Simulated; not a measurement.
# Hf2TaN2: a trial structure relaxed

Aim: relax a trial structure of Hf2TaN2 and see where it ends.

Program: an electronic-structure code. Level of theory: DFT PBE, scalar-relativistic, plane waves, PAW. These are calculated values, not measurements.

## Step 1: The starting structure

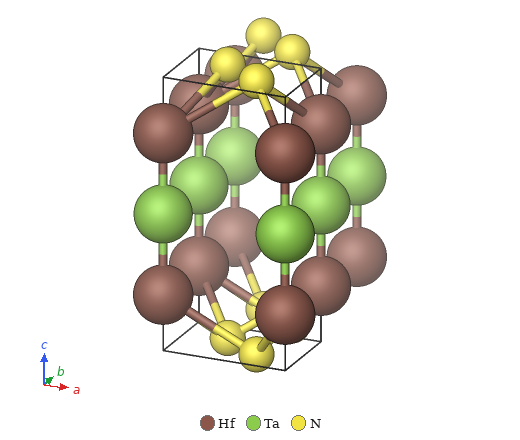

The starting structure, seen slightly off an axis (hafnium brown, tantalum green, nitrogen yellow). 1×2×1 cells are drawn. Atoms on the faces are drawn again on the opposite ones.

Structure file:

```cif
data_structure
_symmetry_space_group_name_H-M 'P 1'
_symmetry_Int_Tables_number 1
_cell_length_a 3.6985
_cell_length_b 3.6985
_cell_length_c 6.2096
_cell_angle_alpha 90.000
_cell_angle_beta 90.000
_cell_angle_gamma 120.000
_cell_volume 73.56
loop_
_atom_site_label
_atom_site_type_symbol
_atom_site_fract_x
_atom_site_fract_y
_atom_site_fract_z
_atom_site_occupancy
Hf1 Hf 0.00000 0.00000 0.79521 1
Hf2 Hf 0.00000 0.00000 0.20479 1
Ta1 Ta 0.00000 0.00000 0.50000 1
N1 N 0.33333 0.66667 0.00000 1
N2 N 0.66667 0.33333 0.00000 1
```

Recipe of the guess: random cell by space group and Wyckoff sites (P6/mmm, No. 191). Its size is a rough estimate.

## Step 2: Probe: one point on a coarse mesh

File input.yaml:

```yaml
crystal:
  lattice:
    - [3.69850433, 0.0, 0.0]
    - [-1.84925217, 3.20299871, 0.0]
    - [0.0, 0.0, 6.20962206]
  atoms:
    - { symbol: Hf, position: [0.0, 0.0, 0.795206] }
    - { symbol: Hf, position: [0.0, 0.0, 0.204794] }
    - { symbol: Ta, position: [0.0, 0.0, 0.5] }
    - { symbol: "N", position: [0.33333333, 0.66666667, 0.0] }
    - { symbol: "N", position: [0.66666667, 0.33333333, 0.0] }
basis:
  ecutwfc: 420
kpoints:
  mp_grid: { grid: [6, 6, 4] }
hamiltonian:
  xc: pbe
scf:
  occupations: { method: gaussian, width: 0.1 }
  lower_state_search: "off"
output:
  forces: true
  stress: true
  eigenvalues: true
```

On the command line:

```
dft run input.yaml --threads 1 --pin off --max-ram 2560MiB --backend cpu --events-out ev --progress --plain --runs-dir out
```

The log of the run, cut to the lines that bear on the results:

```text
Warning: RAYON_NUM_THREADS=1 ignored (pool sized by the plan → 1); use --threads N
[...]
Pseudopotentials: kind: paw
Pseudopotential: Hf, paw, valence charge 26, recommended cutoff 420 eV (normal), Hf.paw
Pseudopotential: Ta, paw, valence charge 13, recommended cutoff 420 eV (normal), Ta.paw
Pseudopotential: N, paw, valence charge 5, recommended cutoff 420 eV (normal), N.paw
Functional definition: PBE
[...]
Crystal: 5 atoms, lattice volume = 73.561 Å³
Basis set: ecut = 420 eV, 1449 PW (Γ), exchange–correlation on 50×50×90 points (8 copies of the dense FFT grid, shifted against one another)
Bands: 45, of which v1, the nominal top of the filled ones, is band 38 counted from 1 (37 counted from 0)
Symmetry: 24 space group operations
[...]
SCF converged after 10 iterations
Free energy (F): -42123.415789 eV
[...]
E sigma→0 (E₀):  -42123.408879 eV
Entropy (-TS):   -0.013820 eV (-2.764 meV/atom)
Fermi energy:    17.831647 eV
[...]
--- Forces (eV/Å), atoms counted from 1 ---
  atom   1  Hf     0.00000000     0.00000000    29.76759004
  atom   2  Hf     0.00000000     0.00000000   -29.76759004
  atom   3  Ta     0.00000000     0.00000000     0.00000000
  atom   4  N     -0.00000000     0.00000000     0.00000000
  atom   5  N      0.00000000     0.00000000     0.00000000
[...]
--- Stress (GPa, compression-positive) ---
      -19.457703       0.000000       0.000000
        0.000000     -19.457703       0.000000
        0.000000       0.000000     259.596349
  P = ⅓ Tr σ = 73.5603 GPa (735.603 kbar)
--- Band table (eV; the first three rows and the last of 21) ---
[...]
```

Run time: 7.7 s. Hardware: 1 thread of Intel Xeon at 2.50GHz (Skylake/Cascade Lake), shared host; peak memory 0.41 GiB.

Read-out: pressure 73.6 GPa, largest force 29.77 eV/Å, gap on this mesh none (metal). A guess like this is first relaxed loosely on the coarse mesh.

## Step 3: Spin check on a coarse mesh

input.yaml: that of step 2 with these lines changed.

```diff
@@ -8,3 +8,3 @@
     - { symbol: Hf, position: [0.0, 0.0, 0.204794] }
-    - { symbol: Ta, position: [0.0, 0.0, 0.5] }
+    - { symbol: Ta, position: [0.0, 0.0, 0.5], spin: 1.0 }
     - { symbol: "N", position: [0.33333333, 0.66666667, 0.0] }
@@ -24 +24,4 @@
   eigenvalues: true
+  populations: true
+magnetization:
+  spin_polarized: true
```

On the command line:

```
dft run input.yaml --threads 1 --pin off --max-ram 2560MiB --backend cpu --events-out ev --progress --plain --runs-dir out
```

The log of the run, cut to the lines that bear on the results:

```text
[...]
SCF converged after 16 iterations
Magnetization: -0.0000 μB (37.5000 up, 37.5000 down)
Absolute magnetization: 0.0000 μB (∫|ρ↑−ρ↓|, with the PAW one-centre terms)
Spin contamination: 0.0000 ħ² per cell (⟨S²⟩ above its minimum at these occupations)
[...]
        0.000000     -19.457821       0.000000
        0.000000       0.000000     259.596264
  P = ⅓ Tr σ = 73.5602 GPa (735.602 kbar)
--- Band table (eV; the first three rows and the last of 42) ---
[...]
--- Löwdin populations: 5 sites ---
  site symbol       q [e]    m [muB]
     0     Hf     25.4641     0.0000
     1     Hf     25.4641     0.0000
     2     Ta     12.9079    -0.0000
     3      N      5.4477    -0.0000
     4      N      5.4477    -0.0000
  spilling = 0.003581 (of n_electrons = 75.000000)
```

Wall time 20 s (1 thread of Intel Xeon at 2.50GHz (Skylake/Cascade Lake), shared host); peak memory 0.45 GiB.

Site by site:

```tsv
atom	Löwdin electrons
Hf1	25.46
Hf2	25.46
Ta3	12.91
N4	5.45
N5	5.45
```

The Löwdin counts miss 0.27 of the 75 electrons, which the atomic orbitals do not span, so they are no charges.

The same cell is solved with trial moments on Ta. The largest site moment that stays is 0.00 μB and the cell's total 0.00 μB. The workflow keeps spin only above 0.25 μB on a site, so the next run goes without spin.

## Step 4: Coarse relaxation

input.yaml: that of step 3 with these lines changed.

```diff
@@ -8,3 +8,3 @@
     - { symbol: Hf, position: [0.0, 0.0, 0.204794] }
-    - { symbol: Ta, position: [0.0, 0.0, 0.5], spin: 1.0 }
+    - { symbol: Ta, position: [0.0, 0.0, 0.5] }
     - { symbol: "N", position: [0.33333333, 0.66666667, 0.0] }
@@ -24,4 +24,6 @@
   eigenvalues: true
-  populations: true
-magnetization:
-  spin_polarized: true
+relax:
+  adjacent_minimum: "off"
+  f_tol: 0.04
+  max_steps: 70
+  cell: { stress_tol: 0.4 }
```

On the command line:

```
dft run input.yaml --threads 1 --pin off --max-ram 2560MiB --backend cpu --events-out ev --progress --plain --runs-dir out
```

The log of the run:

```text
Warning: RAYON_NUM_THREADS=1 ignored (pool sized by the plan → 1); use --threads N
Engine: dft, x86_64-unknown-linux-gnu
Pseudopotentials: kind: paw
Pseudopotential: Hf, paw, valence charge 26, recommended cutoff 420 eV (normal), Hf.paw
Pseudopotential: Ta, paw, valence charge 13, recommended cutoff 420 eV (normal), Ta.paw
Pseudopotential: N, paw, valence charge 5, recommended cutoff 420 eV (normal), N.paw
Functional definition: PBE
  parameter kappa = 0.804
  parameter beta = 0.06672455060314922
  exchange = pbe_x(kappa = kappa, mu = beta*pi^2/3)
  correlation = pbe_c(beta = beta)
Crystal: 5 atoms, lattice volume = 73.561 Å³
Basis set: ecut = 420 eV, 1449 PW (Γ), exchange–correlation on 50×50×90 points (8 copies of the dense FFT grid, shifted against one another)
Bands: 45, of which v1, the nominal top of the filled ones, is band 38 counted from 1 (37 counted from 0)
Symmetry: 24 space group operations
Space group: P6/mmm (ITA 191), of the structure as read, at distance tolerance 4.2e-5 Å
k-points: 21 of 144
Non-local potential: Hf, projectors of the file, l = 0: 3, l = 1: 2, l = 2: 2, l = 3: 3
Non-local potential: Ta, projectors of the file, l = 0: 3, l = 1: 2, l = 2: 2, l = 3: 1
Non-local potential: N, projectors of the file, l = 0: 2, l = 1: 2, l = 2: 1
PAW form: soft (Blöchl's): semilocal exchange-correlation on the pseudo side does not see the compensation charge
PAW one-centre angular grid: Hf, 590 points (default); XC on 64 Gauss nodes
PAW one-centre angular grid: Ta, 590 points (default); XC on 64 Gauss nodes
PAW one-centre angular grid: N, 110 points (default); XC on 64 Gauss nodes
Initial density: superposition of atomic densities (neutral atoms: chi_scale 0, normalization atom), corrected by the library's trained network
Initial wavefunctions: pseudopotential atomic-orbital guess
Functional: x = pbe(κ = 0.804, μ = 0.2195149727645171), c = pbe(β = 0.06672455060314922)
SCF iter   1: F=—  HF=-42124.209073 eV  |F-HF|=—  |Δ(HF+E_count)|=         —  Δρ=5.49e-2  dr2=8.69e0  ethr=1.77e-3  ⟨swp⟩=4.9  Hψ=3668  notcnv=0
preconditioner: auto → Kerker (q_TF=auto, 2.737 Å⁻¹)  [metal: Δε(μ)=0.020 eV  Ē_g=16.881 eV  σ=0.100 eV  W_gap=0.11  n_scr=22 (ndim 8)  ℏωp=35.4 eV  f_vac=0.000  D(μ)=3.42/eV (n_scr^D=34)]
SCF iter   2: F=—  HF=-42123.661144 eV  |F-HF|=—  |Δ(HF+E_count)|=   5.48e-1  Δρ=2.71e-2  dr2=2.39e0  ethr=1.77e-3  ⟨swp⟩=2.6  Hψ=1308  notcnv=0  defer=37
SCF iter   3: F=—  HF=-42123.454069 eV  |F-HF|=—  |Δ(HF+E_count)|=   2.07e-1  Δρ=7.44e-3  dr2=1.72e-1  ethr=1.77e-3  ⟨swp⟩=2.6  Hψ=1181  notcnv=0  defer=37
SCF iter   4: F=—  HF=-42123.426408 eV  |F-HF|=—  |Δ(HF+E_count)|=   2.77e-2  Δρ=4.15e-3  dr2=3.62e-2  ethr=2.29e-4  ⟨swp⟩=2.1  Hψ=1674  notcnv=0  defer=41
SCF iter   5: F=—  HF=-42123.415894 eV  |F-HF|=—  |Δ(HF+E_count)|=   1.05e-2  Δρ=1.99e-3  dr2=3.64e-3  ethr=4.83e-5  ⟨swp⟩=2.0  Hψ=1495  notcnv=0  defer=41
SCF iter   6: F=—  HF=-42123.415784 eV  |F-HF|=—  |Δ(HF+E_count)|=   1.10e-4  Δρ=4.91e-4  dr2=3.76e-4  ethr=4.85e-6  ⟨swp⟩=2.0  Hψ=1171  notcnv=0  defer=41
SCF iter   7: F=—  HF=-42123.415779 eV  |F-HF|=—  |Δ(HF+E_count)|=   4.67e-6  Δρ=1.43e-4  dr2=3.02e-5  ethr=5.01e-7  ⟨swp⟩=2.0  Hψ=1007  notcnv=0  defer=41
SCF iter   8: F=—  HF=-42123.415789 eV  |F-HF|=—  |Δ(HF+E_count)|=   9.91e-6  Δρ=4.56e-5  dr2=3.60e-6  ethr=4.02e-8  ⟨swp⟩=2.4  Hψ=1438  notcnv=0  defer=41
SCF iter   9: F=—  HF=-42123.415789 eV  |F-HF|=—  |Δ(HF+E_count)|=   5.68e-7  Δρ=9.31e-6  dr2=1.57e-7  ethr=4.80e-9  ⟨swp⟩=2.6  Hψ=1466  notcnv=0  defer=41
SCF iter  10: F=-42123.415789 eV  HF=-42123.415789 eV  |F-HF|=4.70e-9  |Δ(HF+E_count)|=   3.28e-8  Δρ=2.33e-6  dr2=5.09e-9  ethr=1.33e-10  ⟨swp⟩=10.2  Hψ=3976  notcnv=0
SCF 1 converged in 10 iterations: F = -42123.415789 eV  dr2 = 5.09e-9
relax step   1: F+E_penalty+E_count = -42123.41578861 eV  Δ(F+E_penalty+E_count) = +0.000e0 eV  max|allowed force component| = 2.977e1 eV/Å  Δτ_max = 0.0000 Å  P = +73.560 GPa  Ω = 73.561 Å³  (10 SCF iters, dr2 threshold 1.00e-7 eV, accepted)
[... from here on, the SCF cycles and remarks between the steps are left out ...]
relax step   2: F+E_penalty+E_count = -42133.23864319 eV  Δ(F+E_penalty+E_count) = -9.823e0 eV  max|allowed force component| = 4.792e0 eV/Å  Δτ_max = 0.1785 Å  P = +26.835 GPa  Ω = 76.513 Å³  energy of the carried Pulay correction = -1.361e-2 eV  (9 SCF iters, dr2 threshold 5.00e-7 eV, accepted)
relax step   3: F+E_penalty+E_count = -42135.66444328 eV  Δ(F+E_penalty+E_count) = -2.426e0 eV  max|allowed force component| = 3.495e0 eV/Å  Δτ_max = 0.0024 Å  P = +16.201 GPa  Ω = 77.218 Å³  energy of the carried Pulay correction = -1.678e-2 eV  (8 SCF iters, dr2 threshold 5.00e-7 eV, accepted)
relax step   4: F+E_penalty+E_count = -42137.50736229 eV  Δ(F+E_penalty+E_count) = -1.843e0 eV  max|allowed force component| = 1.512e0 eV/Å  Δτ_max = 0.0258 Å  P = +11.473 GPa  Ω = 77.228 Å³  energy of the carried Pulay correction = -1.682e-2 eV  (8 SCF iters, dr2 threshold 5.00e-7 eV, accepted)
relax step   5: F+E_penalty+E_count = -42138.60003402 eV  Δ(F+E_penalty+E_count) = -1.093e0 eV  max|allowed force component| = 2.115e0 eV/Å  Δτ_max = 0.0081 Å  P = +8.454 GPa  Ω = 76.105 Å³  energy of the carried Pulay correction = -1.176e-2 eV  (8 SCF iters, dr2 threshold 5.00e-7 eV, accepted)
relax step   6: F+E_penalty+E_count = -42139.12635623 eV  Δ(F+E_penalty+E_count) = -5.263e-1 eV  max|allowed force component| = 7.227e-1 eV/Å  Δτ_max = 0.0325 Å  P = +4.115 GPa  Ω = 77.015 Å³  energy of the carried Pulay correction = -1.587e-2 eV  (8 SCF iters, dr2 threshold 5.00e-7 eV, accepted)
relax step   7: F+E_penalty+E_count = -42139.24572496 eV  Δ(F+E_penalty+E_count) = -1.194e-1 eV  max|allowed force component| = 1.799e-1 eV/Å  Δτ_max = 0.0278 Å  P = -0.340 GPa  Ω = 79.106 Å³  energy of the carried Pulay correction = -2.513e-2 eV  (9 SCF iters, dr2 threshold 5.00e-7 eV, accepted)
relax step   8: F+E_penalty+E_count = -42139.25053859 eV  Δ(F+E_penalty+E_count) = -4.814e-3 eV  max|allowed force component| = 4.951e-2 eV/Å  Δτ_max = 0.0134 Å  P = -0.947 GPa  Ω = 79.318 Å³  energy of the carried Pulay correction = -2.605e-2 eV  (8 SCF iters, dr2 threshold 5.00e-7 eV, accepted)
relax step   9: F+E_penalty+E_count = -42139.25970390 eV  Δ(F+E_penalty+E_count) = -9.165e-3 eV  max|allowed force component| = 4.888e-2 eV/Å  Δτ_max = 0.0049 Å  P = +0.247 GPa  Ω = 78.823 Å³  energy of the carried Pulay correction = -2.389e-2 eV  (7 SCF iters, dr2 threshold 5.00e-7 eV, accepted)
relax step  10: F+E_penalty+E_count = -42139.25936733 eV  Δ(F+E_penalty+E_count) = +3.366e-4 eV  max|allowed force component| = 2.147e-3 eV/Å  Δτ_max = 0.0008 Å  P = -0.043 GPa  Ω = 78.926 Å³  energy of the carried Pulay correction = -2.434e-2 eV  (6 SCF iters, dr2 threshold 1.49e-7 eV, accepted)
relax step  11: F+E_penalty+E_count = -42139.57190139 eV  Δ(F+E_penalty+E_count) = -3.125e-1 eV  max|allowed force component| = 1.247e-2 eV/Å  Δτ_max = 0.0000 Å  P = +2.968 GPa  Ω = 78.926 Å³  stress off target by 8.83e0 GPa  SCF on the basis re-selected at this cell (its energy is not comparable with the rows above)  (8 SCF iters)
relax step  12: F+E_penalty+E_count = -42139.61839782 eV  Δ(F+E_penalty+E_count) = -4.650e-2 eV  max|allowed force component| = 1.849e-2 eV/Å  Δτ_max = 0.0098 Å  P = +1.152 GPa  Ω = 80.010 Å³  energy of the carried Pulay correction = -2.043e-3 eV  (7 SCF iters, dr2 threshold 5.00e-7 eV, accepted)
relax step  13: F+E_penalty+E_count = -42139.62134900 eV  Δ(F+E_penalty+E_count) = -2.951e-3 eV  max|allowed force component| = 8.849e-3 eV/Å  Δτ_max = 0.0093 Å  P = -0.526 GPa  Ω = 81.170 Å³  energy of the carried Pulay correction = -4.286e-3 eV  (8 SCF iters, dr2 threshold 5.00e-7 eV, accepted)
relax step  14: F+E_penalty+E_count = -42139.62271338 eV  Δ(F+E_penalty+E_count) = -1.364e-3 eV  max|allowed force component| = 2.692e-3 eV/Å  Δτ_max = 0.0019 Å  P = -0.025 GPa  Ω = 80.841 Å³  energy of the carried Pulay correction = -3.644e-3 eV  (6 SCF iters, dr2 threshold 5.00e-7 eV, accepted)
relax step  15: F+E_penalty+E_count = -42139.62692027 eV  Δ(F+E_penalty+E_count) = -4.207e-3 eV  max|allowed force component| = 7.101e-4 eV/Å  Δτ_max = 0.0000 Å  P = -0.016 GPa  Ω = 80.841 Å³  stress off target by 2.84e-2 GPa  SCF on the basis re-selected at this cell (its energy is not comparable with the rows above)  (6 SCF iters)
basis re-selected at this cell: Δ(F+E_penalty+E_count) = -4.207e-3 eV, ΔP = +0.008 GPa vs the last step (what re-selecting the basis moved, of the pressure what is left beyond the Pulay correction that the steps carried, after the strain that the cell walked since its last selection, with what the two solves' SCF thresholds leave and, on support functions, any second-order correction that the steps lacked; it is no measure of the basis error at this ecutwfc). The dense FFT grid was sized anew with the basis: this SCF ran on 24×24×60 points, the steps before it on 24×24×54, so part of this shift can come from that change (see relax.cell in the input reference). This SCF's stress stands 2.84e-2 GPa from its target on what of the cell is left free (relax.cell.stress_tol is 4.00e-1 GPa) and its largest allowed force component is 7.10e-4 eV/Å (relax.f_tol is 4.00e-2 eV/Å): within both
SCF converged after 6 iterations
Free energy (F): -42139.626920 eV
Harris-Foulkes:  -42139.626920 eV  (|F-HF|=5.75e-10)
Internal energy: -42139.599045 eV  (E = F + TS)
E sigma→0 (E₀):  -42139.612983 eV
Entropy (-TS):   -0.027875 eV (-5.575 meV/atom)
Fermi energy:    16.852987 eV
--- Per-component energies (eV) ---
  E_band       = -162.318280
  E_kinetic    = 1468.192848
  E_local      = -15711.359588  (includes V_loc(G=0)·N_el)
  E_nonlocal   = -2381.559920
  E_hartree    = 7323.883282
  E_xc         = -936.030874
  E_vxc        = -886.061629  (∫ρ·V_xc dr)
  E_paw        = -22502.769418  (= ΣΔE_a)
  E_vpaw       = 2700.700628  (= ΣTr[D̂ρ^β])
  E_aug_tail   = 0.000321  (compensation charges beyond the density's cutoff)
  E_ewald      = -9399.955697
  E_smearing   = -0.027875  (= −TS)
  E_closure    = -0.000000  (closes the sum)
  Σ components = -42139.626920   (vs F -42139.626920, Δ=0.00e0)
--- Forces (eV/Å), atoms counted from 1 ---
  atom   1  Hf     0.00000000    -0.00000000    -0.00071012
  atom   2  Hf     0.00000000    -0.00000000     0.00071012
  atom   3  Ta    -0.00000000    -0.00000000     0.00000000
  atom   4  N      0.00000000     0.00000000     0.00000000
  atom   5  N     -0.00000000    -0.00000000     0.00000000
  max |Σ_I F_I| component: 1.11e-16 eV/Å
--- Stress (GPa, compression-positive) ---
       -0.028448       0.000000       0.000000
        0.000000      -0.028448       0.000000
        0.000000       0.000000       0.008464
  P = ⅓ Tr σ = -0.0161 GPa (-0.161 kbar)
--- Band table (eV; the first three rows and the last of 21) ---
  k-point 0: bands = ["-51.3296", "-45.3662", "-45.2611", "-17.7337", "-17.6728", "-17.6728", "-14.7354", "-13.9875", "-13.9875", "-13.8320", "-13.8320", "-13.4447", "-1.6934", "4.5600", "4.6865", "4.6868", "4.6868", "4.7424", "4.7424", "4.7435", "4.7576", "4.7595", "4.7670", "4.7670", "4.8063", "4.8259", "4.8259", "6.8689", "8.7058", "10.0355", "10.0355", "11.3774", "14.2748", "14.2748", "14.7626", "15.4797", "15.8807", "16.0335", "17.6110", "17.6110", "18.0244", "18.0244", "18.6144", "18.6144", "20.7828"]
[... 3 lines left out ...]
--- Relaxed structure (13 steps of the walk, 13 accepted, 2 SCFs on fresh bases) ---
  F+E_penalty+E_count = -42139.62692027 eV   max|allowed force component| = 7.101e-4 eV/Å   (the final SCF, on the basis selected at the relaxed cell)
  cell:  # Å, volume = 80.8413 Å³
    - [3.3682111422459795, 2.6289514605737474e-9, 0.0]
    - [-1.6841055733997283, 2.916956413180344, 0.0]
    - [0.0, 0.0, 8.22818060736169]
  atoms:
    - { symbol: Hf, position: [-2.2008728313383504e-35, 6.012896418422698e-35, 0.840920720221939] }
    - { symbol: Hf, position: [-2.3932727884263028e-35, 4.7602096651712837e-35, 0.15907927977806077] }
    - { symbol: Ta, position: [-3.3510985069017675e-35, -1.2777404881912925e-34, 0.4999999999999999] }
    - { symbol: N, position: [0.3333333333333332, 0.6666666666666664, 0.0] }
    - { symbol: N, position: [0.6666666666666665, 0.33333333333333326, 0.0] }
```

Wall time 2.5 min (1 thread of Intel Xeon at 2.50GHz (Skylake/Cascade Lake), shared host); peak memory 0.44 GiB.

Step by step:

```csv
step,E - E(step 1) (eV/cell),largest force component (eV/Å),pressure (GPa),volume (Å³)
1,0.0000,29.7676,73.56,73.56
2,-9.8229,4.7924,26.83,76.51
3,-12.2487,3.4950,16.20,77.22
4,-14.0916,1.5121,11.47,77.23
5,-15.1842,2.1150,8.45,76.10
6,-15.7106,0.7227,4.12,77.01
7,-15.8299,0.1799,-0.34,79.11
8,-15.8348,0.0495,-0.95,79.32
9,-15.8439,0.0489,0.25,78.82
10,-15.8436,0.0021,-0.04,78.93
11,-16.1561,0.0125,2.97,78.93
12,-16.2026,0.0185,1.15,80.01
13,-16.2056,0.0088,-0.53,81.17
14,-16.2069,0.0027,-0.02,80.84
15,-16.2111,0.0007,-0.02,80.84
```

Step 1 is the start. Steps 11, 15 each repeat the geometry before them on a plane-wave basis chosen anew, so the energy can jump there without any move.

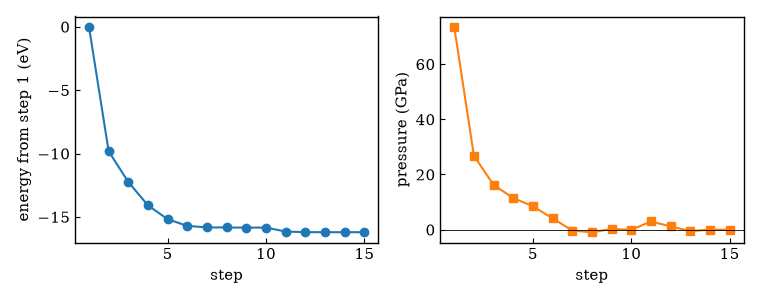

Energy and pressure along the relaxation.

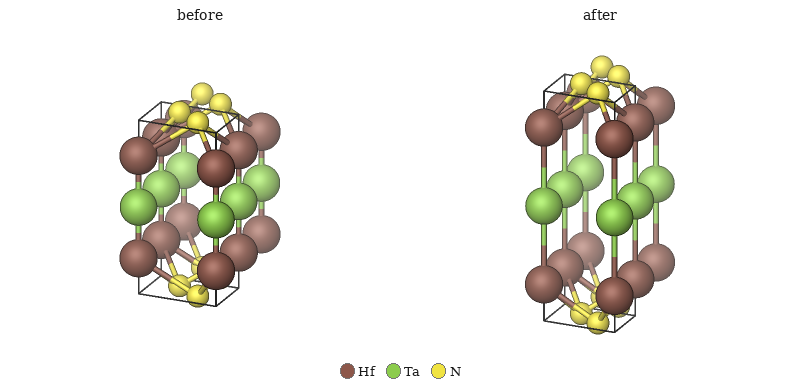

The structure before (left) and after (right) the relaxation, drawn at the same scale.

|  | before | after | change |
| --- | --- | --- | --- |
| a (Å) | 3.699 | 3.368 | -8.9 % |
| b (Å) | 3.699 | 3.368 | -8.9 % |
| c (Å) | 6.210 | 8.228 | +32.5 % |
| volume (Å³/atom) | 14.71 | 16.17 | +9.9 % |
| shortest distance (Å) | 1.833 | 1.945 | +6.1 % |
| space group (0.01 Å) | P6/mmm | P6/mmm | same |

The run keeps the 24 symmetry operations of the start, so it could not have lowered the symmetry.

## Step 5: Spin check on a coarse mesh

File input.yaml:

```yaml
crystal:
  lattice:
    - [3.3682111422, 0.0, 0.0]
    - [-1.6841055711, 2.9169564145, 0.0]
    - [0.0, 0.0, 8.2281806074]
  atoms:
    - { symbol: Hf, position: [0.0, 0.0, 0.8409207202] }
    - { symbol: Hf, position: [0.0, 0.0, 0.1590792798] }
    - { symbol: Ta, position: [0.0, 0.0, 0.5], spin: 1.0 }
    - { symbol: "N", position: [0.3333333333, 0.6666666667, 0.0] }
    - { symbol: "N", position: [0.6666666667, 0.3333333333, 0.0] }
basis:
  ecutwfc: 420
kpoints:
  mp_grid: { grid: [6, 6, 2] }
hamiltonian:
  xc: pbe
scf:
  occupations: { method: gaussian, width: 0.1 }
  lower_state_search: "off"
output:
  forces: true
  stress: true
  eigenvalues: true
  populations: true
magnetization:
  spin_polarized: true
```

On the command line:

```
dft run input.yaml --threads 1 --pin off --max-ram 2560MiB --backend cpu --events-out ev --progress --plain --runs-dir out
```

The log of the run, cut to the lines that bear on the results:

```text
[...]
SCF converged after 18 iterations
Magnetization: -0.0000 μB (37.5000 up, 37.5000 down)
Absolute magnetization: 0.0000 μB (∫|ρ↑−ρ↓|, with the PAW one-centre terms)
Spin contamination: 0.0000 ħ² per cell (⟨S²⟩ above its minimum at these occupations)
[...]
        0.000000      -0.135292       0.000000
       -0.000000      -0.000000       1.274092
  P = ⅓ Tr σ = 0.3345 GPa (3.345 kbar)
--- Band table (eV; the first three rows and the last of 28) ---
[...]
--- Löwdin populations: 5 sites ---
  site symbol       q [e]    m [muB]
     0     Hf     25.4823    -0.0000
     1     Hf     25.4823    -0.0000
     2     Ta     12.8382    -0.0000
     3      N      5.4277    -0.0000
     4      N      5.4277    -0.0000
  spilling = 0.004559 (of n_electrons = 75.000000)
```

It took 28 s on 1 thread of Intel Xeon at 2.50GHz (Skylake/Cascade Lake), shared host; peak memory 0.45 GiB.

Site by site:

```tsv
atom	Löwdin electrons
Hf1	25.48
Hf2	25.48
Ta3	12.84
N4	5.43
N5	5.43
```

The Löwdin counts miss 0.34 of the 75 electrons, which the atomic orbitals do not span, so they are no charges.

The same cell is solved with trial moments on Ta. The largest site moment that stays is 0.00 μB and the cell's total 0.00 μB. The workflow keeps spin only above 0.25 μB on a site, so the next run goes without spin.

[end of part 1 of 3]
